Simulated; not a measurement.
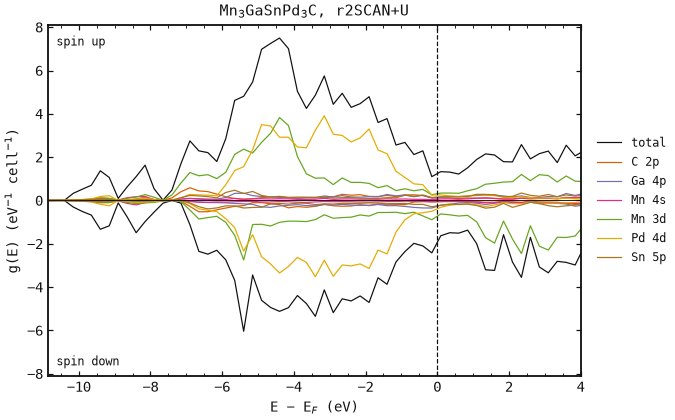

Density of states. Energies are counted from the Fermi level. The partial curves are projected on Löwdin-orthogonalised atomic shells. Spin-down states are drawn negative.

Calculation on Mn$_{3}$GaSnPd$_{3}$C (interface cell), 9 atoms in the cell.

Method: DFT with r2SCAN, PAW plane waves, U = 3.21 eV, J = 0.78 eV on Mn d, spin-polarised, 5×5×3 k mesh, 500 eV cutoff, Fermi-Dirac smearing of 0.1 eV.

Q: Metal or insulator, and how many states lie at the Fermi level?

A: It is a metal. The density of states at the Fermi level is about 3.2 per eV and cell (mean within 0.25 eV), or 0.36 per atom.

Q: What do the unequal spin channels mean for the moment?

A: The two spin channels differ: the cell has a net moment of 3.5 μB, with spin up in the majority. Local moments are larger (12.0 μB in all) and partly cancel.

Q: Where is the centre of the Pd 4d band?

A: Over the range shown, the centre of the Pd 4d weight lies 3.2 eV below the Fermi level, and the shell is essentially full.

Q: What carries the states at the Fermi level?

A: By projected weight, the states within 0.3 eV of the Fermi level are Mn 3d (35 %), Pd 4d (20 %), Ga 4p (15 %) and Sn 5p (15 %).

Q: How spin-polarised are the states at the Fermi level?

A: At the Fermi level spin up gives about 1.2 and spin down about 2 states per eV, a polarisation (up − down)/(up + down) of about −0.2.

The atoms aren't at rest in this cell (largest force 4.5 eV/Å), so the relaxed material can differ.

The run behind this (9 atoms in its input) took 3.7 min of wall time on 2 threads (processor not recorded). The program was a development build.
